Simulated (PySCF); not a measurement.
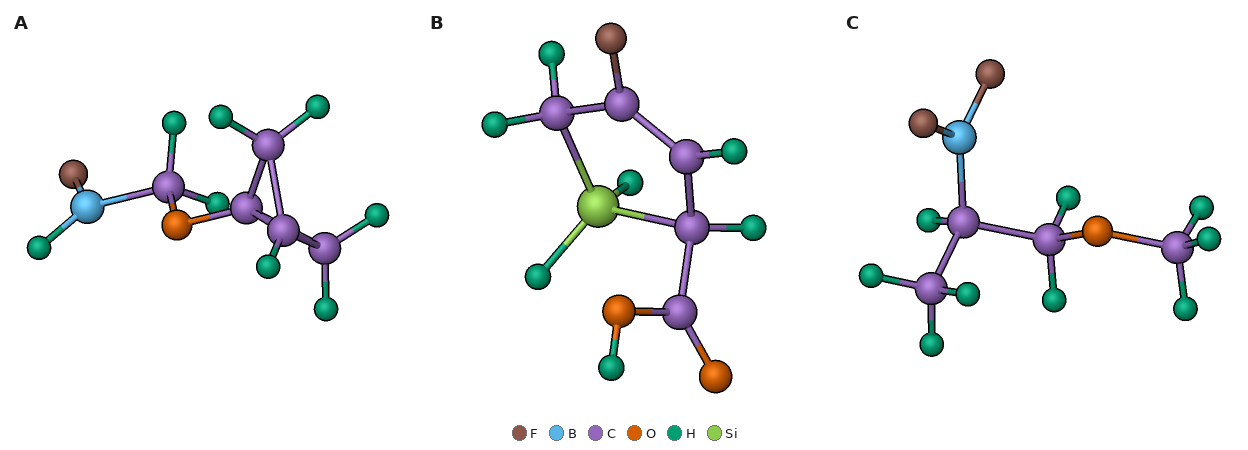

Simulated data, not a measurement (program: PySCF).

### Which panel belongs to which SMILES?
(1) FBCO[C@]12C[C@H]1C2
(2) COC[C@@H](C)B(F)F
(3) O=C(O)[C@@H]1C=C(F)C[SiH2]1

A is (1), B is (3), C is (2).

Cost: 3 timed runs behind this (inputs of 16 to 17 atoms) needed 67 to 89 s of wall time each, on one thread of Intel Xeon at 2.7 GHz. The hosts were shared with other jobs, which can slow a run.
